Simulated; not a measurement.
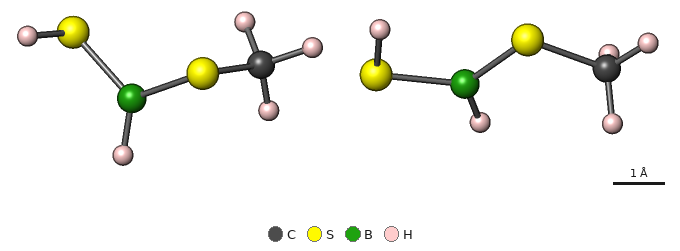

Two geometries of CH$_{5}$BS$_{2}$, drawn at one scale. One is the start of a relaxation, the other its converged end. Style: ball-and-stick. Shown face on.

Computed with an electronic-structure code, RKS PBE-D4/def2-SVP. (no spin polarisation; force threshold 0.015 eV/Å; at most 40 steps)

Question: Which one is relaxed?

Answer: The right one is the relaxed one. The run was meant to prepare an end point of a later path (torsion) calculation, from a guessed geometry; whether the relaxed structure still is that end point isn't judged here. Over 22 accepted moves (26 points after the start) the energy falls by 177.5 kJ/mol. Largest force component: 2.5 eV/Å at the start, 0.015 eV/Å at the end. The line search rejected the trial steps at points 11, 16, 18, 19 of the run, counted from 0. The forces were under the threshold at step 15 (counted from 0), but the run went on from there. An S atom moves most after the best rigid fit: 1.27 Å. By element the largest moves are S 1.27 Å, H 1.25 Å, B 0.44 Å, C 0.14 Å. Some distances before and after: B–S 1.891 → 1.790 Å, C–S 1.763 → 1.835 Å, C–H 1.169 → 1.106 Å, B–H 1.160 → 1.214 Å. Among the angles between lasting bonds that change: C–S–B 93.2° → 103.2°, S–B–H 122.8° → 116.0°, H–C–H 103.7° → 109.2°. Among other motions, groups turn about B–S by about 95°, B–S by about 90°.

The PBE-D4/def2-SVP relaxation behind this (9 atoms in its input) needed 72 s on one thread (processor not recorded). Command: `dft run input.yaml --threads 1 --pin off --max-ram 2048MiB --backend cpu --events-out ev --progress --plain --runs-dir out`. The program was a development build.
